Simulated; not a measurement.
# Fe(100) / 3 layers MgO / Cr(100) under bias, part 2 of 3

Aim: the current through Fe(100) / 3 layers MgO / Cr(100) against voltage, with the density solved under bias.

unnamed code; plane-wave DFT, PBE+D3(BJ), PAW files, collinear spin; relaxation of a short slab with its lowest layers held; PAW set soft_1 (the session's first sound run).

So far. Step 2 (Relaxing the junction's middle): The largest force component on a free atom ends at 0.0062 eV/Å, under the tolerance of 0.03, after 10 steps.

## 3. Under bias

This step: plane-wave DFT, PBE, PAW files, collinear spin; density and current solved under bias between two reservoirs (Landauer), middle relaxed in a short slab, bulk layers laid on; PAW set soft_1.

System of this step: Fe(100) / 3 layers MgO / Cr(100). The cell holds 37 atoms: 16 Fe, 3 O, 3 Mg and 15 Cr. Its edges and angles: a = 2.866 Å, b = 2.866 Å, c = 64.140 Å, α = 90.0°, β = 90.0°, γ = 90.0°. It derives from MgO and Cr and Fe. Regions: left lead, 16 atoms (16 Fe); barrier, 6 atoms (3 O and 3 Mg); right lead, 15 atoms (15 Cr). Vacuum lies along c.

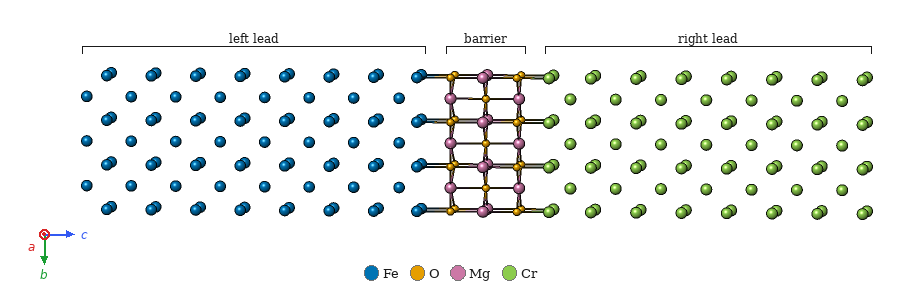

The cell of this step (iron blue, oxygen orange, magnesium pink, chromium green). 1×3×1 cells are drawn. Some periodic images of atoms are drawn too.

Input file input.yaml:

```yaml
crystal:
  lattice:
    - [2.8665, 0.0, 0.0]
    - [0.0, 2.8665, 0.0]
    - [0.0, 0.0, 64.1402486469]
  atoms:
    - { symbol: Fe, position: [0.5, 0.5, 0.1091358413], spin: 3.0 }
    - { symbol: Fe, position: [0.0, 0.0, 0.1314814049], spin: 3.0 }
    - { symbol: Fe, position: [0.5, 0.5, 0.1538269684], spin: 3.0 }
    - { symbol: Fe, position: [0.0, 0.0, 0.1761725319], spin: 3.0 }
    - { symbol: Fe, position: [0.5, 0.5, 0.1985180954], spin: 3.0 }
    - { symbol: Fe, position: [0.0, 0.0, 0.2208636589], spin: 3.0 }
    - { symbol: Fe, position: [0.5, 0.5, 0.2432092224], spin: 3.0 }
    - { symbol: Fe, position: [0.0, 0.0, 0.2655547859], spin: 3.0 }
    - { symbol: Fe, position: [0.5, 0.5, 0.2879003495], spin: 3.0 }
    - { symbol: Fe, position: [0.0, 0.0, 0.310245913], spin: 3.0 }
    - { symbol: Fe, position: [0.5, 0.5, 0.3325914765], spin: 3.0 }
    - { symbol: Fe, position: [0.0, 0.0, 0.35493704], spin: 3.0 }
    - { symbol: Fe, position: [0.5, 0.5, 0.3772826035], spin: 3.0 }
    - { symbol: Fe, position: [0.0, 0.0, 0.399628167], spin: 3.0 }
    - { symbol: Fe, position: [0.5, 0.5, 0.4229591862], spin: 3.0 }
    - { symbol: Fe, position: [0.0, 0.0, 0.4430060472], spin: 3.0 }
    - { symbol: O, position: [0.0, 0.0, 0.4766899499] }
    - { symbol: Mg, position: [0.5, 0.5, 0.4746498471] }
    - { symbol: O, position: [0.5, 0.5, 0.5101556125] }
    - { symbol: Mg, position: [0.0, 0.0, 0.5093224838] }
    - { symbol: O, position: [0.0, 0.0, 0.5433928602] }
    - { symbol: Mg, position: [0.5, 0.5, 0.543519626] }
    - { symbol: Cr, position: [0.0, 0.0, 0.5757514651] }
    - { symbol: Cr, position: [0.5, 0.5, 0.5950496871] }
    - { symbol: Cr, position: [0.0, 0.0, 0.6178046464] }
    - { symbol: Cr, position: [0.5, 0.5, 0.6405596058] }
    - { symbol: Cr, position: [0.0, 0.0, 0.6633145652] }
    - { symbol: Cr, position: [0.5, 0.5, 0.6860695245] }
    - { symbol: Cr, position: [0.0, 0.0, 0.7088244839] }
    - { symbol: Cr, position: [0.5, 0.5, 0.7315794432] }
    - { symbol: Cr, position: [0.0, 0.0, 0.7543344026] }
    - { symbol: Cr, position: [0.5, 0.5, 0.7770893619] }
    - { symbol: Cr, position: [0.0, 0.0, 0.7998443213] }
    - { symbol: Cr, position: [0.5, 0.5, 0.8225992806] }
    - { symbol: Cr, position: [0.0, 0.0, 0.84535424] }
    - { symbol: Cr, position: [0.5, 0.5, 0.8681091993] }
    - { symbol: Cr, position: [0.0, 0.0, 0.8908641587] }
magnetization:
  spin_polarized: true
kpoints:
  mp_grid: { grid: [7, 7, 1] }
hamiltonian:
  xc: pbe
  pseudopotentials: { kind: paw, paw: { folder: soft_1 } }
scf:
  occupations: { method: fermi_dirac, width: 0.1 }
  max_iter: 80
output:
  current_voltage:
    leads: [[5, 7], [30, 32]]
    bias: [0.5, -0.5, 1.0, -1.0]
    kmesh: [20, 20]
    de: 0.036
    electrode_ends: [15, 22]
  write_potential: true
  write_density: true
  volumetric_format: npy
  elf: true
```

Launch:

```console
$ dft run input.yaml --threads 4 --pin off --max-ram 15360MiB --backend cpu --events-out ev --progress --plain --runs-dir out
```

Numbers of over 12 decimals in the logs are rounded to 6 here.

The program printed:

```text
[...]
Crystal: 37 atoms, lattice volume = 527.029 Å³
Basis set: ecut = 420 eV, 10291 PW (Γ)
Bands: 338, of which v1, the nominal top of the filled ones, is band 257 counted from 1 (256 counted from 0)
Symmetry: 8 space group operations
[...]
k-points: 10 of 49
[...]
Starting moments: Σ|m| = 48 μB on 16 of 37 sites
[...]
SCF iter   1: F=—  HF=-129860.970226 eV  |F-HF|=—  |Δ(HF+E_count)|=         —  Δρ=8.91e-2 (↑8.91e-2 ↓8.27e-2)  dr2=4.92e2  dr2_m=4.65e0  M=38.094 μB ∫|m|=38.970 μB  β_m=0.30  ethr=3.10e-3  ⟨swp⟩=6.7  Hψ=25007  notcnv=0  defer=45
[...]
SCF iter  22: F=-129831.123812 eV  HF=-129831.123812 eV  |F-HF|=4.23e-8  |Δ(HF+E_count)|=   1.65e-8  Δρ=1.47e-6 (↑1.47e-6 ↓8.19e-7)  dr2=4.03e-8  dr2_m=1.23e-9  M=34.049 μB ∫|m|=60.731 μB  ethr=6.83e-12  ⟨swp⟩=10.5  Hψ=29985  notcnv=0
SCF 1 converged in 22 iterations: F = -129831.123812 eV  dr2 = 4.03e-8
[...]
bias +0 V, iteration  1: dr2 2.02e-1 eV, mean Fermi level 13.2051 eV
bias +0 V, iteration  2: dr2 8.79e-2 eV, mean Fermi level 13.2076 eV
bias +0 V, iteration  3: dr2 6.19e-3 eV, mean Fermi level 13.2052 eV
bias +0 V, iteration  4: dr2 3.34e-3 eV, mean Fermi level 13.2098 eV
bias +0 V, iteration  5: dr2 2.10e-3 eV, mean Fermi level 13.2079 eV
bias +0 V, iteration  6: dr2 4.90e-3 eV, mean Fermi level 13.2066 eV
bias +0 V, iteration  7: dr2 7.64e-4 eV, mean Fermi level 13.2087 eV
bias +0 V, iteration  8: dr2 5.89e-4 eV, mean Fermi level 13.2083 eV
bias +0 V, iteration  9: dr2 2.53e-4 eV, mean Fermi level 13.2084 eV
bias +0 V, iteration 10: dr2 5.55e-4 eV, mean Fermi level 13.2082 eV
bias +0 V, iteration 11: dr2 3.45e-4 eV, mean Fermi level 13.2076 eV
bias +0 V, iteration 12: dr2 6.45e-4 eV, mean Fermi level 13.2089 eV
bias +0 V, iteration 13: dr2 2.11e-4 eV, mean Fermi level 13.2082 eV
bias +0 V, iteration 14: dr2 3.63e-5 eV, mean Fermi level 13.2080 eV
bias +0 V, iteration 15: dr2 2.05e-5 eV, mean Fermi level 13.2082 eV
bias +0 V, iteration 16: dr2 2.94e-5 eV, mean Fermi level 13.2082 eV
bias +0 V, iteration 17: dr2 2.39e-5 eV, mean Fermi level 13.2083 eV
bias +0 V, iteration 18: dr2 3.25e-5 eV, mean Fermi level 13.2081 eV
bias +0 V, iteration 19: dr2 9.34e-6 eV, mean Fermi level 13.2081 eV
bias +0 V, iteration 20: dr2 5.43e-6 eV, mean Fermi level 13.2081 eV
bias +0 V, iteration 21: dr2 2.91e-6 eV, mean Fermi level 13.2082 eV
bias +0 V, iteration 22: dr2 6.65e-7 eV, mean Fermi level 13.2082 eV
bias +0 V, iteration 23: dr2 3.81e-7 eV, mean Fermi level 13.2082 eV
bias +0 V, iteration 24: dr2 6.82e-7 eV, mean Fermi level 13.2082 eV
bias +0 V, iteration 25: dr2 4.83e-7 eV, mean Fermi level 13.2082 eV
bias +0 V, iteration 26: dr2 1.39e-7 eV, mean Fermi level 13.2081 eV
bias +0 V, iteration 27: dr2 1.20e-7 eV, mean Fermi level 13.2082 eV
bias +0 V, iteration 28: dr2 5.39e-8 eV, mean Fermi level 13.2082 eV
bias +0.5 V, iteration  1: dr2 6.80e2 eV, mean Fermi level 13.1326 eV
bias +0.5 V, iteration  2: dr2 8.12e1 eV, mean Fermi level 13.1600 eV
bias +0.5 V, iteration  3: dr2 3.04e0 eV, mean Fermi level 13.1874 eV
bias +0.5 V, iteration  4: dr2 9.92e-1 eV, mean Fermi level 13.2033 eV
bias +0.5 V, iteration  5: dr2 4.87e-1 eV, mean Fermi level 13.2087 eV
bias +0.5 V, iteration  6: dr2 3.60e-2 eV, mean Fermi level 13.2025 eV
bias +0.5 V, iteration  7: dr2 1.09e-2 eV, mean Fermi level 13.2025 eV
bias +0.5 V, iteration  8: dr2 1.76e-2 eV, mean Fermi level 13.2032 eV
bias +0.5 V, iteration  9: dr2 2.71e-3 eV, mean Fermi level 13.2017 eV
bias +0.5 V, iteration 10: dr2 9.39e-4 eV, mean Fermi level 13.2032 eV
bias +0.5 V, iteration 11: dr2 1.21e-3 eV, mean Fermi level 13.2021 eV
bias +0.5 V, iteration 12: dr2 4.36e-4 eV, mean Fermi level 13.2023 eV
[...]
bias -1 V, iteration  9: dr2 7.23e-5 eV, mean Fermi level 13.2188 eV
bias -1 V, iteration 10: dr2 7.71e-5 eV, mean Fermi level 13.2188 eV
bias -1 V, iteration 11: dr2 1.68e-5 eV, mean Fermi level 13.2188 eV
bias -1 V, iteration 12: dr2 1.28e-5 eV, mean Fermi level 13.2188 eV
bias -1 V, iteration 13: dr2 1.22e-6 eV, mean Fermi level 13.2188 eV
bias -1 V, iteration 14: dr2 2.49e-6 eV, mean Fermi level 13.2188 eV
bias -1 V, iteration 15: dr2 3.23e-6 eV, mean Fermi level 13.2188 eV
bias -1 V, iteration 16: dr2 1.99e-6 eV, mean Fermi level 13.2188 eV
bias -1 V, iteration 17: dr2 3.14e-7 eV, mean Fermi level 13.2188 eV
bias -1 V, iteration 18: dr2 5.24e-7 eV, mean Fermi level 13.2188 eV
bias -1 V, iteration 19: dr2 8.02e-7 eV, mean Fermi level 13.2188 eV
bias -1 V, iteration 20: dr2 7.00e-8 eV, mean Fermi level 13.2188 eV
transmission: 502 of 5016 steps passed
transmission: 1004 of 5016 steps passed
[...]
transmission: 5280 of 5280 steps passed
[...]
SCF converged after 22 iterations
Magnetization: 34.0487 μB (274.0244 up, 239.9756 down)
Absolute magnetization: 60.7332 μB (∫|ρ↑−ρ↓|, with the PAW one-centre terms)
[...]
Per-site moments (μB) at R_I (Å): [(2.983530, 1.024016), (2.415282, 1.024016), (2.413708, 1.024016), (2.291820, 1.024016), (2.298439, 1.024016), (2.273987, 1.024016), (2.281542, 1.024016), (2.267497, 1.024016), (2.277923, 1.024016), (2.270034, 1.024016), (2.287131, 1.024016), (2.286471, 1.024016), (2.310037, 1.024016), (2.462003, 1.024016), (2.363767, 0.990148), (2.582398, 0.891204), (0.032015, 0.837846), (-0.0044565 [...]
Free energy (F): -129831.123812 eV
[...]
Internal energy: -129830.285298 eV  (E = F + TS)
E sigma→0 (E₀):  -129830.704555 eV
Entropy (-TS):   -0.838514 eV (-22.663 meV/atom)
Fermi energy:    13.202174 eV
[...]
--- Band table (eV; the first three rows and the last of 20) ---
  k-point 0 ↑: bands = [... 253 lower, 12.4037, 12.4141, 12.4357, 12.4366, 12.4653, 12.4653, 12.4654, 12.4922, ... 77 higher]
  k-point 1 ↑: bands = [... 253 lower, 12.2719, 12.3361, 12.3602, 12.3707, 12.3717, 12.4969, 12.5044, 12.5546, ... 77 higher]
  k-point 2 ↑: bands = [... 253 lower, 12.2050, 12.2367, 12.2599, 12.2689, 12.3267, 12.3282, 12.3554, 12.3756, ... 77 higher]
  k-point 9 ↓: bands = [... 253 lower, 14.4295, 14.4518, 14.5099, 14.5101, 14.5909, 14.6230, 14.6399, 14.6551, ... 77 higher]
--- Current–voltage curve ---
  leads      : [5, 7] from 7.00 to 25.63 and [30, 32] from 38.17 to 57.14 Å, reservoirs outside 18.86 and 45.07
  electrodes : end at 28.41 and 36.93 Å
  density    : 365 bands, filled at a thermal energy of 1.000e-1 eV; current at 300 K
  bias (V)   current (A)   every other point   every other energy   edges, levels   drop (V)   electrons moved   misfit (meV)   iterations
        +0      0.0000e0            0.0000e0             0.0000e0        0.0000e0     +0.000            0.00e0           52.1   28
      +0.5     1.1820e-8           1.0360e-8            1.1771e-8      2.6191e-10     +0.497           4.92e-3           51.5   25
      -0.5    -1.1518e-8          -1.3618e-8           -1.1544e-8      4.5855e-10     -0.500          -4.89e-3           51.6   16
        +1     4.3477e-8           4.1890e-8            4.2873e-8       7.0606e-9     +0.994           9.84e-3           51.0   15
        -1    -4.2839e-8          -4.7474e-8           -4.3597e-8       4.9017e-9     -0.999          -9.71e-3           50.9   20
  At 0 V the conductance is 2.0505e-8 S, 2.4955e11 S/m².
```

The job ended after 2.1 h (4 threads of Arm Neoverse V1, shared host; peak memory 6.9 GiB; 7.9 h of CPU time).

The column dr2 measures how far the density is from self-consistency, as an energy; F and HF (Harris–Foulkes) agree once it is small.

Numbers from this step:

```
free energy                 : -129831.1238 eV
energy at zero smearing     : -129830.7046 eV
Fermi energy                : 13.20 eV
magnetization               : 34.05 μB
absolute magnetization      : 60.73 μB
conductance at 0 V          : 2.50e11 S/m²
conductance at 0 V per cell : 2.65e-4 G₀
current at 0.5 V            : 1.18e-8 A
voltage drop at 0.5 V       : 0.4972 V
current at -0.5 V           : -1.15e-8 A
voltage drop at -0.5 V      : -0.4999 V
current at 1 V              : 4.35e-8 A
voltage drop at 1 V         : 0.9945 V
current at -1 V             : -4.28e-8 A
voltage drop at -1 V        : -0.9991 V
cell area                   : 8.217 Å²
```

Cell area 8.217 Å². Table of current through one cell by bias:

```
bias (V)  I (nA)  current ampere up (nA)  current_ampere down (nA)
  -1.000   -42.8                   -23.4                     -19.5
  -0.500   -11.5                   -8.49                     -3.02
   0.000       0                       0                         0
   0.500    11.8                    7.24                      4.58
   1.000    43.5                    36.0                      7.46
```

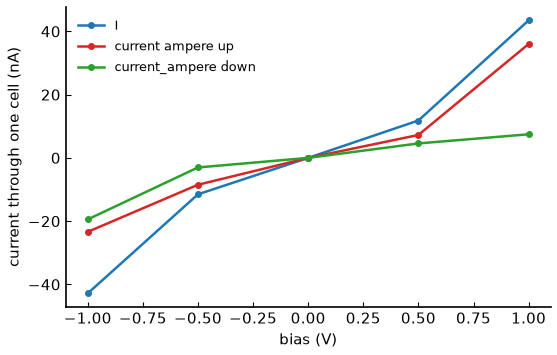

Current through one cell against bias.

Curves for up to five of the biases; the window between the two Fermi levels is ±V/2. Transmission per spin, zone mean, spin up against energy, zero at the mean Fermi level; read off at these points:

```
energy (eV)     0 V    0.5 V  -0.5 V      1 V     -1 V
      -0.70       -        -       -  0.00120   6.7e-4
      -0.68       -        -       -  0.00169   7.0e-4
      -0.60       -        -       -   4.6e-4   8.6e-4
      -0.50       -   5.2e-4  3.9e-4  0.00134   8.2e-4
      -0.47       -   3.6e-4  4.0e-4  0.00185   7.7e-4
      -0.40       -   4.7e-4  3.6e-4   4.5e-4   5.7e-4
      -0.36       -   6.6e-4  3.1e-4   4.1e-4   5.6e-4
      -0.30       -   2.8e-4  4.5e-4   4.3e-4  0.00154
      -0.25  5.8e-4   2.2e-4  4.3e-4   5.4e-4   3.8e-4
      -0.20  4.6e-4   5.8e-4  3.9e-4   3.0e-4   3.3e-4
      -0.10  2.2e-4   4.5e-4  4.5e-4   5.8e-4   4.0e-4
       0.00  1.5e-4   3.3e-4  7.3e-4   5.2e-4   4.7e-4
       0.04  5.6e-4   2.4e-4  5.3e-4   6.8e-4   4.6e-4
       0.10  3.4e-4   2.5e-4  3.7e-4   9.9e-4   5.8e-4
       0.18  6.2e-4   2.3e-4  2.9e-4  0.00100   4.9e-4
       0.20  4.7e-4   2.5e-4  2.4e-4  0.00106   6.3e-4
       0.29       -   4.3e-4  7.9e-4  0.00130  0.00174
       0.30       -   4.7e-4  7.3e-4  0.00123  0.00122
       0.40       -   7.7e-4  5.3e-4  0.00149   3.7e-4
       0.50       -  0.00126  4.4e-4  0.00143   3.5e-4
       0.60       -        -       -  0.00159   3.9e-4
       0.70       -        -       -  0.00164   2.7e-4
```

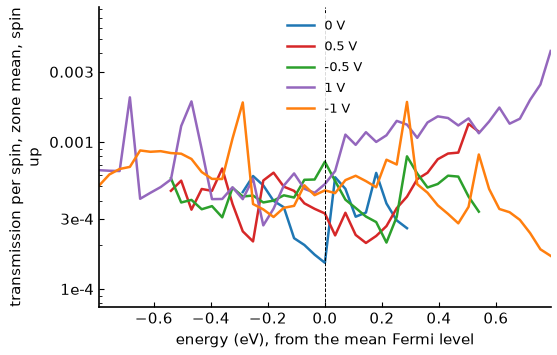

Transmission per spin, zone mean, spin up, plotted against energy.

Curves for up to five of the biases; the window between the two Fermi levels is ±V/2. Table of transmission per spin, zone mean, spin down by energy, zero at the mean Fermi level; read off at these points:

```
energy (eV)     0 V   0.5 V   -0.5 V     1 V     -1 V
      -0.70       -       -        -  2.1e-4   6.4e-4
      -0.60       -       -        -  1.5e-4   8.2e-4
      -0.50       -  7.7e-4   2.6e-4  2.7e-4  0.00156
      -0.47       -  6.2e-4  0.00143  3.9e-4  0.00467
      -0.40       -  4.8e-4   2.3e-4  1.8e-4  0.00246
      -0.30       -  4.1e-4   3.4e-4  3.4e-4   7.6e-5
      -0.25  3.9e-4  5.1e-4   5.2e-4  2.9e-4   5.8e-5
      -0.22  3.6e-4  4.3e-4   6.5e-4  2.5e-4   5.0e-5
      -0.20  3.5e-4  3.7e-4   4.4e-4  2.4e-4   4.8e-5
      -0.10  2.9e-4  2.6e-4   1.1e-4  1.8e-4   3.3e-5
       0.00  2.6e-4  2.0e-4   8.1e-5  1.4e-4   3.0e-5
       0.10  2.2e-4  1.5e-4   4.2e-5  1.3e-4   4.4e-5
       0.20  7.3e-5  1.3e-4   1.6e-5  1.3e-4   5.8e-5
       0.25  5.9e-5  2.7e-4   1.6e-5  9.3e-5   6.6e-5
       0.30       -  1.9e-4   1.5e-5  9.3e-5   5.6e-5
       0.40       -  3.8e-5   2.2e-5  9.7e-5   5.2e-5
       0.50       -  2.8e-5   2.9e-5  3.3e-4   6.0e-5
       0.60       -       -        -  1.1e-4   7.9e-5
       0.70       -       -        -  8.5e-5   8.4e-5
```

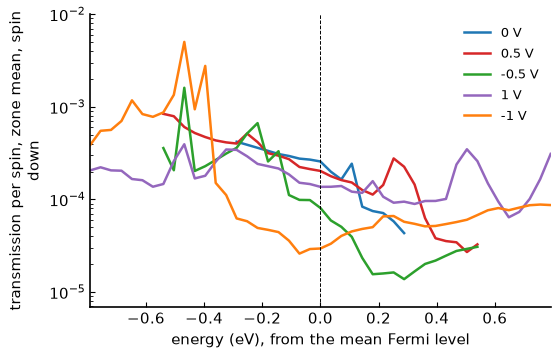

Transmission per spin, zone mean, spin down, plotted against energy.

(Continued in part 3 of 3.)

[Logs are printed without paths, hosts, clocks, repeated set-up lines and the standing remarks that a program may print on its own settings, such as how far it seeks lower states.]

[Hosts, paths, dates, database ids (printed as entryN), source tags and the programs' standing remarks are cut or masked in the printed files.]
